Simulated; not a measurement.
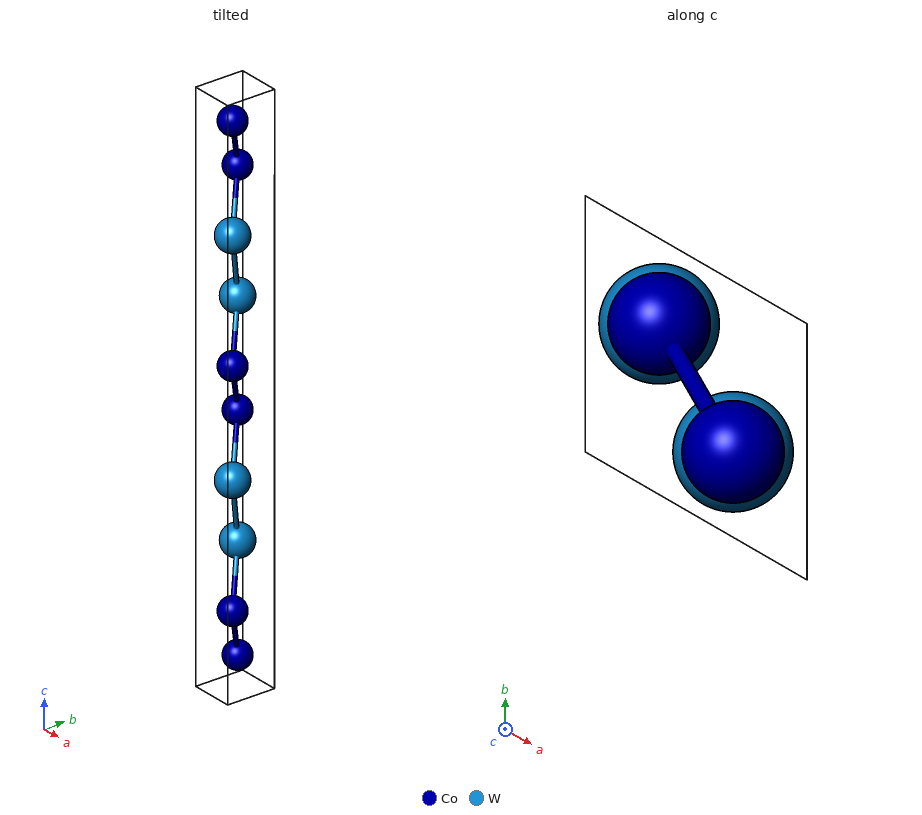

Drawn in the ball-and-stick manner and seen slightly off an axis and along the c axis. Lines trace the edges of the conventional unit cell. Cell: a = 2.70 Å, b = 2.70 Å, c = 21.08 Å, α = 90.00°, β = 90.00°, γ = 120.00°.

The starting point was a structure type filled with these elements by a generator (whether the compound takes this form wasn't checked). Earlier steps of the study may have refined or changed the cell and positions. It went into a calculation with the program.

Question: Caption:

Answer: The structure is one of Co$_{3}$W$_{2}$. The symmetry is that of P-3m1 (No. 164), on a primitive hexagonal lattice. Counting shared atoms by their share gives 6 Co, 4 W, or 10 atoms. Within bonding distance, the neighbour counts come to Co 12 and W 12.

All computed values are from DFT PBE, scalar-relativistic, plane waves, PAW. Settings: a basis cut at 420 eV, k-grid 18×18×2, Gaussian smearing of 0.1 eV, collinear spins.

Question: Which atoms carry magnetic moments in this run, and how do they order?

Answer: The state reached is ferromagnetic. Sizes: Co 1.0 to 1.7 μB; net moment 6.6 μB in the run's cell of 10 atoms.

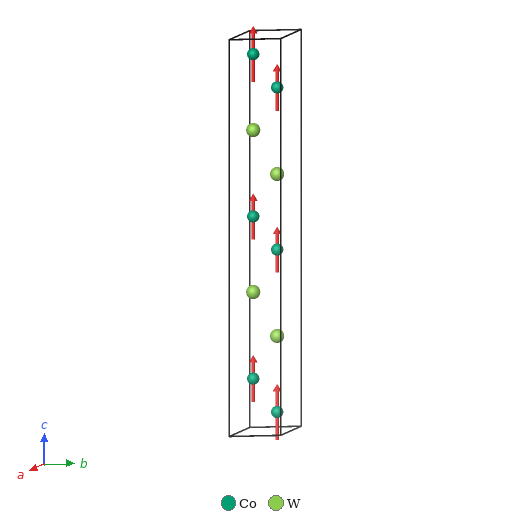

Site moments above 0.25 μB as arrows, small induced ones on non-metal atoms left out (red along the largest or up, blue against, purple across). The run's cell of 10 atoms is drawn.

Question: Is the electronic structure metallic or gapped?

Answer: A metal: bands cross the Fermi level.

Question: How charged are the atoms, by the Bader scheme?

Answer: Co -0.15 to 0.00 e; W +0.15 e.

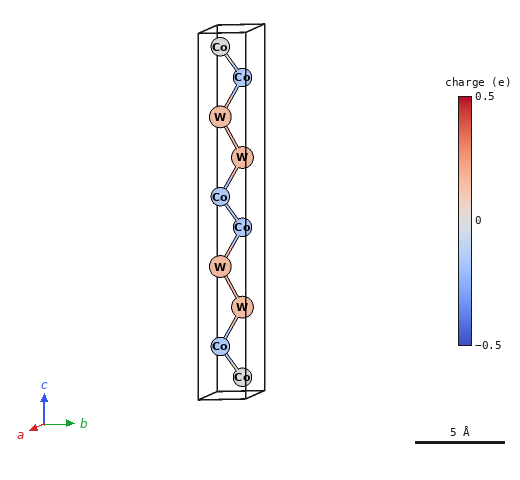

The atoms coloured by those charges. The run's cell of 10 atoms is drawn.

Question: Do the forces and the stress vanish for this geometry?

Answer: Yes. All forces vanish to within 0.01 eV/Å. The pressure is 0.0 GPa, close to zero.

The run behind this (10 atoms in its input, 3 SCF iterations) took 2.7 min of wall time on 4 threads of Arm Neoverse V1, with a peak memory of 1.9 GiB. The command was `dft run input.yaml --threads 4 --pin off --max-ram 8192MiB --backend cpu --events-out ev --progress --plain --runs-dir out`. The host was shared, and the program was a development build.
